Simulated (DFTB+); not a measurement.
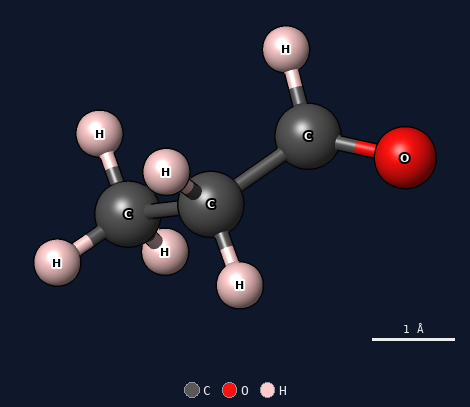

**Figure 1.** The structure as given in the input (ball-and-stick view, seen at a tilt). Bond lengths as drawn: C–C 1.52 to 1.54 Å, C–H 1.09 to 1.12 Å and C–O 1.31 Å.

**Geometry relaxation of C3H6O (charge −1) (part 1 of 5)**

C3H6O, charge −1, multiplicity 2, computed with DFTB2, R-SCC (DFTB+ 25.1).

The geometry comes from this level: GFN2-xTB.

**Input file (dftb_in.hsd)**
```
Geometry = GenFormat {
  <<< "start.gen"
}

Driver = GeometryOptimisation {
  Optimiser = FIRE {}
  MaxSteps = 100
  Convergence {
    GradElem = 0.001
  }
  AppendGeometries = Yes
}

Hamiltonian = DFTB {
  SCC = Yes
  SlaterKosterFiles = Type2FileNames {
    Prefix = "slakos/"
    Separator = ""
    Suffix = ".spl"
    LowerCaseTypeName = Yes
  }
  MaxAngularMomentum {
    C = "p"
    O = "p"
    H = "s"
  }
  Charge = -1
  Filling = Fermi {
    Temperature [Kelvin] = 300
  }
  SpinPolarisation = Colinear {
    UnpairedElectrons = 1
  }
  SpinConstants {
    ShellResolvedSpin = No
    C = 0.0
    O = 0.0
    H = 0.0
  }
}

Analysis {
  PrintForces = Yes
}

Options {
  WriteResultsTag = Yes
}

ParserOptions {
  ParserVersion = 14
}
```

**File start.gen**
```
10 C
C O H
   1  1      0.363980      1.135380     -0.134950
   2  1     -0.558420     -0.079510      0.038240
   3  1      0.212960     -1.384460      0.017210
   4  2     -0.310610     -2.475020     -0.489220
   5  3     -0.192810      2.078380     -0.108260
   6  3      0.895030      1.073770     -1.084140
   7  3      1.105630      1.154710      0.664370
   8  3     -1.132750      0.083150      0.982160
   9  3     -1.289710     -0.099700     -0.776400
  10  3      0.906690     -1.486700      0.890980
```

Hardware: 1 thread of Intel Xeon (Sapphire Rapids), 16 GiB of memory available, shared host.

Command:
```bash
dftb+ > dftb.out
```

**Log**
```
|  DFTB+ development version (commit: a23bfb2)

Reading input file 'dftb_in.hsd'
Parser version: 14

--------------------------------------------------------------------------------
Reading SK-files:
./slakos/cc.spl
./slakos/co.spl
./slakos/ch.spl
./slakos/oo.spl
./slakos/oh.spl
./slakos/hh.spl
Done.

Processed input in HSD format written to 'dftb_pin.hsd'

Starting initialization...
--------------------------------------------------------------------------------
WARNING!
-> Dipole printed for a charged system : origin dependent quantity
OpenMP threads:              1
Chosen random seed:          183121829
Current stacksize:           unlimited
Mode:                        Geometry optimisation relaxation
Self consistent charges:     Yes
SCC-tolerance:                 0.100000E-04
Max. scc iterations:                    100
Shell resolved Hubbard:      No
Spin polarisation:           Yes
Nr. of up electrons:            13.000000
Nr. of down electrons:          12.000000
Periodic boundaries:         No
Electronic solver:           Relatively robust
Mixer:                       Broyden mixer
Mixing parameter:                  0.200000
Nr. of chrg. vec. in memory:            100
Max. SCC-cycles:                        100
Max. nr. of geometry steps:             100
Electronic temperature:              0.950045E-03 H      0.258520E-01 eV
Initial charges:             Set automatically (system chrg:  -0.100E+01)
Included shells:             C:  s, p
                             O:  s, p
                             H:  s
Spin coupling constants:     C   1(s)-1(s):   0.000000E+00
                             C   1(s)-2(p):   0.000000E+00
                             C   2(p)-1(s):   0.000000E+00
                             C   2(p)-2(p):   0.000000E+00
                             O   1(s)-1(s):   0.000000E+00
                             O   1(s)-2(p):   0.000000E+00
                             O   2(p)-1(s):   0.000000E+00
                             O   2(p)-2(p):   0.000000E+00
                             H   1(s)-1(s):   0.000000E+00
Extra options:
                             Mulliken analysis
                             Force calculation
Force type                   original

--------------------------------------------------------------------------------

***  Geometry step: 0

 iSCC Total electronic   Diff electronic      SCC error
    1   -0.10746590E+02    0.00000000E+00    0.66729158E+00
    2   -0.10727438E+02   -0.10746590E+02    0.62492246E+00
    3   -0.10775843E+02    0.19152419E-01    0.34192732E+00
    4   -0.10796058E+02   -0.48405427E-01    0.19345719E-01
    5   -0.10796121E+02   -0.20215242E-01    0.85074469E-02
    6   -0.10796166E+02   -0.62397415E-04    0.11309349E-02
    7   -0.10796167E+02   -0.45328244E-04    0.81609431E-03
    8   -0.10796167E+02   -0.47322669E-06    0.16706360E-03
    9   -0.10796167E+02   -0.87321927E-07    0.29009694E-04
   10   -0.10796167E+02   -0.13209629E-08    0.23398928E-04
   11   -0.10796167E+02   -0.18211210E-09    0.78769139E-06

Total Energy:                      -10.6357077982 H         -289.4123 eV
Extrapolated to 0K:                -10.6357077982 H         -289.4123 eV
Total Mermin free energy:          -10.6357077982 H         -289.4123 eV
Force related energy:              -10.6357077982 H         -289.4123 eV

total energy  -1.0635708E+01 H       energy change -1.0635708E+01 H
gradient norm  6.3296979E-02 H/a0    max. gradient  3.0680094E-02 H/a0
step length    0.0000000E+00 a0      max. step      0.0000000E+00 a0

--------------------------------------------------------------------------------

***  Geometry step: 1

 iSCC Total electronic   Diff electronic      SCC error
    1   -0.10795994E+02    0.00000000E+00    0.10977078E-03
    2   -0.10795994E+02    0.17231766E-03    0.75175181E-04
    3   -0.10795994E+02   -0.24036648E-08    0.67267606E-04
    4   -0.10795994E+02   -0.13139196E-08    0.10652757E-04
    5   -0.10795994E+02   -0.91768371E-10    0.47590130E-06

Total Energy:                      -10.6357477063 H         -289.4134 eV
Extrapolated to 0K:                -10.6357477063 H         -289.4134 eV
Total Mermin free energy:          -10.6357477063 H         -289.4134 eV
Force related energy:              -10.6357477063 H         -289.4134 eV

total energy  -1.0635748E+01 H       energy change -3.9908112E-05 H
gradient norm  6.2801617E-02 H/a0    max. gradient  3.0384175E-02 H/a0
step length    6.3296979E-04 a0      max. step      3.0680094E-04 a0

--------------------------------------------------------------------------------

***  Geometry step: 2

 iSCC Total electronic   Diff electronic      SCC error
    1   -0.10795651E+02    0.00000000E+00    0.21870719E-03
    2   -0.10795651E+02    0.34294549E-03    0.14970240E-03
    3   -0.10795651E+02   -0.94324211E-08    0.13360401E-03
    4   -0.10795651E+02   -0.51588707E-08    0.21209722E-04
    5   -0.10795651E+02   -0.36729020E-09    0.96536261E-06

Total Energy:                      -10.6358262779 H         -289.4156 eV
Extrapolated to 0K:                -10.6358262779 H         -289.4156 eV
Total Mermin free energy:          -10.6358262779 H         -289.4156 eV
Force related energy:              -10.6358262779 H         -289.4156 eV

total energy  -1.0635826E+01 H       energy change -7.8571627E-05 H
gradient norm  6.1820629E-02 H/a0    max. gradient  2.9798039E-02 H/a0
step length    1.2609843E-03 a0      max. step      6.1058643E-04 a0

--------------------------------------------------------------------------------

***  Geometry step: 3

 iSCC Total electronic   Diff electronic      SCC error
    1   -0.10795141E+02    0.00000000E+00    0.32470977E-03
    2   -0.10795141E+02    0.51019992E-03    0.22231548E-03
    3   -0.10795141E+02   -0.20550358E-07    0.19800270E-03
    4   -0.10795141E+02   -0.11231849E-07    0.31553979E-04
    5   -0.10795141E+02   -0.82536822E-09    0.14396999E-05

Total Energy:                      -10.6359410804 H         -289.4187 eV
Extrapolated to 0K:                -10.6359410804 H         -289.4187 eV
Total Mermin free energy:          -10.6359410804 H         -289.4187 eV
Force related energy:              -10.6359410804 H         -289.4187 eV

total energy  -1.0635941E+01 H       energy change -1.1480245E-04 H
gradient norm  6.0371977E-02 H/a0    max. gradient  2.8931650E-02 H/a0
step length    1.8791756E-03 a0      max. step      9.0828863E-04 a0

--------------------------------------------------------------------------------

***  Geometry step: 4

 iSCC Total electronic   Diff electronic      SCC error
    1   -0.10794469E+02    0.00000000E+00    0.42673413E-03
    2   -0.10794469E+02    0.67244261E-03    0.29228382E-03
    3   -0.10794469E+02   -0.34889007E-07    0.25943116E-03
    4   -0.10794469E+02   -0.19051789E-07    0.41574352E-04
    5   -0.10794469E+02   -0.14647927E-08    0.19038480E-05

Total Energy:                      -10.6360886001 H         -289.4227 eV
Extrapolated to 0K:                -10.6360886001 H         -289.4227 eV
Total Mermin free energy:          -10.6360886001 H         -289.4227 eV
Force related energy:              -10.6360886001 H         -289.4227 eV

total energy  -1.0636089E+01 H       energy change -1.4751974E-04 H
gradient norm  5.8482216E-02 H/a0    max. gradient  2.7799680E-02 H/a0
step length    2.4828337E-03 a0      max. step      1.1968307E-03 a0

--------------------------------------------------------------------------------

***  Geometry step: 5

 iSCC Total electronic   Diff electronic      SCC error
    1   -0.10793641E+02    0.00000000E+00    0.52358196E-03
    2   -0.10793641E+02    0.82810900E-03    0.35881180E-03
    3   -0.10793641E+02   -0.51316732E-07    0.31679263E-03
    4   -0.10793641E+02   -0.27996665E-07    0.51155318E-04
    5   -0.10793641E+02   -0.22817765E-08    0.23535591E-05

Total Energy:                      -10.6362643978 H         -289.4275 eV
Extrapolated to 0K:                -10.6362643978 H         -289.4275 eV
Total Mermin free energy:          -10.6362643978 H         -289.4275 eV
Force related energy:              -10.6362643978 H         -289.4275 eV

total energy  -1.0636264E+01 H       energy change -1.7579765E-04 H
gradient norm  5.6186576E-02 H/a0    max. gradient  2.6421453E-02 H/a0
step length    3.0674763E-03 a0      max. step      1.4731666E-03 a0

--------------------------------------------------------------------------------

***  Geometry step: 6

 iSCC Total electronic   Diff electronic      SCC error
    1   -0.10792665E+02    0.00000000E+00    0.61414055E-03
    2   -0.10792665E+02    0.97573127E-03    0.42115956E-03
    3   -0.10792665E+02   -0.68527669E-07    0.36893493E-03
    4   -0.10792665E+02   -0.37357617E-07    0.60180771E-04
    5   -0.10792665E+02   -0.32677185E-08    0.27843249E-05

Total Energy:                      -10.6364633024 H         -289.4329 eV
Extrapolated to 0K:                -10.6364633024 H         -289.4329 eV
Total Mermin free energy:          -10.6364633024 H         -289.4329 eV
Force related energy:              -10.6364633024 H         -289.4329 eV

total energy  -1.0636463E+01 H       energy change -1.9890463E-04 H
gradient norm  5.3528344E-02 H/a0    max. gradient  2.4820300E-02 H/a0
step length    3.6289148E-03 a0      max. step      1.7343110E-03 a0

--------------------------------------------------------------------------------

***  Geometry step: 7

 iSCC Total electronic   Diff electronic      SCC error
    1   -0.10791424E+02    0.00000000E+00    0.77656673E-03
    2   -0.10791424E+02    0.12407799E-02    0.53302768E-03
    3   -0.10791425E+02   -0.10538930E-06    0.46156420E-03
    4   -0.10791425E+02   -0.57413240E-07    0.76353842E-04
    5   -0.10791425E+02   -0.54760392E-08    0.35575919E-05

Total Energy:                      -10.6367035293 H         -289.4394 eV
Extrapolated to 0K:                -10.6367035293 H         -289.4394 eV
Total Mermin free energy:          -10.6367035293 H         -289.4394 eV
Force related energy:              -10.6367035293 H         -289.4394 eV

total energy  -1.0636704E+01 H       energy change -2.4022693E-04 H
gradient norm  5.0224851E-02 H/a0    max. gradient  2.2820356E-02 H/a0
step length    4.6384721E-03 a0      max. step      2.2023877E-03 a0

--------------------------------------------------------------------------------

***  Geometry step: 8

 iSCC Total electronic   Diff electronic      SCC error
    1   -0.10789874E+02    0.00000000E+00    0.96336311E-03
    2   -0.10789874E+02    0.15504970E-02    0.66199670E-03
    3   -0.10789874E+02   -0.15402531E-06    0.56321194E-03
    4   -0.10789874E+02   -0.83933275E-07    0.95057198E-04
    5   -0.10789874E+02   -0.88908632E-08    0.44650301E-05

Total Energy:                      -10.6369840001 H         -289.4471 eV
Extrapolated to 0K:                -10.6369840001 H         -289.4471 eV
Total Mermin free energy:          -10.6369840001 H         -289.4471 eV
Force related energy:              -10.6369840001 H         -289.4471 eV

total energy  -1.0636984E+01 H       energy change -2.8047079E-04 H
gradient norm  4.6226261E-02 H/a0    max. gradient  2.0378561E-02 H/a0
step length    5.8352108E-03 a0      max. step      2.7464119E-03 a0

--------------------------------------------------------------------------------

***  Geometry step: 9

 iSCC Total electronic   Diff electronic      SCC error
    1   -0.10787969E+02    0.00000000E+00    0.11726190E-02
    2   -0.10787970E+02    0.19049292E-02    0.80698163E-03
    3   -0.10787970E+02   -0.21301294E-06    0.66781607E-03
    4   -0.10787970E+02   -0.11639305E-06    0.11605439E-03
    5   -0.10787970E+02   -0.13928714E-07    0.55025253E-05

Total Energy:                      -10.6372991803 H         -289.4556 eV
Extrapolated to 0K:                -10.6372991803 H         -289.4556 eV
Total Mermin free energy:          -10.6372991803 H         -289.4556 eV
Force related energy:              -10.6372991803 H         -289.4556 eV

total energy  -1.0637299E+01 H       energy change -3.1518022E-04 H
gradient norm  4.1531448E-02 H/a0    max. gradient  1.7467060E-02 H/a0
step length    7.2318235E-03 a0      max. step      3.3633131E-03 a0

--------------------------------------------------------------------------------

***  Geometry step: 10

 iSCC Total electronic   Diff electronic      SCC error
    1   -0.10785670E+02    0.00000000E+00    0.13989798E-02
    2   -0.10785670E+02    0.22998036E-02    0.96461549E-03
    3   -0.10785670E+02   -0.27643734E-06    0.76341494E-03
    4   -0.10785670E+02   -0.15236796E-06    0.13857968E-03
    5   -0.10785670E+02   -0.20788454E-07    0.66402032E-05

Total Energy:                      -10.6376376900 H         -289.4648 eV
Extrapolated to 0K:                -10.6376376900 H         -289.4648 eV
Total Mermin free energy:          -10.6376376900 H         -289.4648 eV
Force related energy:              -10.6376376900 H         -289.4648 eV

total energy  -1.0637638E+01 H       energy change -3.3850965E-04 H
gradient norm  3.6232345E-02 H/a0    max. gradient  1.4084621E-02 H/a0
step length    8.8312921E-03 a0      max. step      4.0397203E-03 a0

--------------------------------------------------------------------------------

***  Geometry step: 11

 iSCC Total electronic   Diff electronic      SCC error
    1   -0.10782947E+02    0.00000000E+00    0.16317151E-02
    2   -0.10782947E+02    0.27236500E-02    0.11286542E-02
    3   -0.10782947E+02   -0.33200165E-06    0.82848926E-03
    4   -0.10782947E+02   -0.18725993E-06    0.16079805E-03
    5   -0.10782947E+02   -0.28727621E-07    0.78000027E-05

Total Energy:                      -10.6379815046 H         -289.4742 eV
Extrapolated to 0K:                -10.6379815046 H         -289.4742 eV
Total Mermin free energy:          -10.6379815046 H         -289.4742 eV
Force related energy:              -10.6379815046 H         -289.4742 eV

total energy  -1.0637982E+01 H       energy change -3.4381458E-04 H
gradient norm  3.0593042E-02 H/a0    max. gradient  1.2483267E-02 H/a0
step length    1.0620113E-02 a0      max. step      4.7449010E-03 a0

--------------------------------------------------------------------------------

***  Geometry step: 12

 iSCC Total electronic   Diff electronic      SCC error
    1   -0.10779795E+02    0.00000000E+00    0.18512769E-02
    2   -0.10779795E+02    0.31524333E-02    0.13705006E-02
    3   -0.10779795E+02   -0.36125092E-06    0.82693158E-03
    4   -0.10779795E+02   -0.21558951E-06    0.17829390E-03
    5   -0.10779795E+02   -0.34559339E-07    0.88297815E-05

Total Energy:                      -10.6383065975 H         -289.4831 eV
Extrapolated to 0K:                -10.6383065975 H         -289.4831 eV
Total Mermin free energy:          -10.6383065975 H         -289.4831 eV
Force related energy:              -10.6383065975 H         -289.4831 eV

total energy  -1.0638307E+01 H       energy change -3.2509295E-04 H
gradient norm  2.5208300E-02 H/a0    max. gradient  1.1187804E-02 H/a0
step length    1.2556461E-02 a0      max. step      5.4179479E-03 a0

--------------------------------------------------------------------------------

***  Geometry step: 13

 iSCC Total electronic   Diff electronic      SCC error
    1   -0.10776257E+02    0.00000000E+00    0.20227649E-02
    2   -0.10776257E+02    0.35384653E-02    0.16254038E-02
    3   -0.10776258E+02   -0.34773537E-06    0.70566086E-03
    4   -0.10776258E+02   -0.23485901E-06    0.17798211E-03
    5   -0.10776258E+02   -0.31623067E-07    0.94744594E-05

Total Energy:                      -10.6385869727 H         -289.4907 eV
Extrapolated to 0K:                -10.6385869727 H         -289.4907 eV
Total Mermin free energy:          -10.6385869727 H         -289.4907 eV
Force related energy:              -10.6385869727 H         -289.4907 eV

total energy  -1.0638587E+01 H       energy change -2.8037523E-04 H
gradient norm  2.1217128E-02 H/a0    max. gradient  9.6598584E-03 H/a0
step length    1.4545435E-02 a0      max. step      5.9443217E-03 a0

--------------------------------------------------------------------------------

***  Geometry step: 14
```

Run time: the DFTB+ run behind this (10 atoms in its input) needed 0.58 s on one thread of Intel Xeon Platinum 8488C (Sapphire Rapids). The machine was shared with other jobs, which can slow a run.
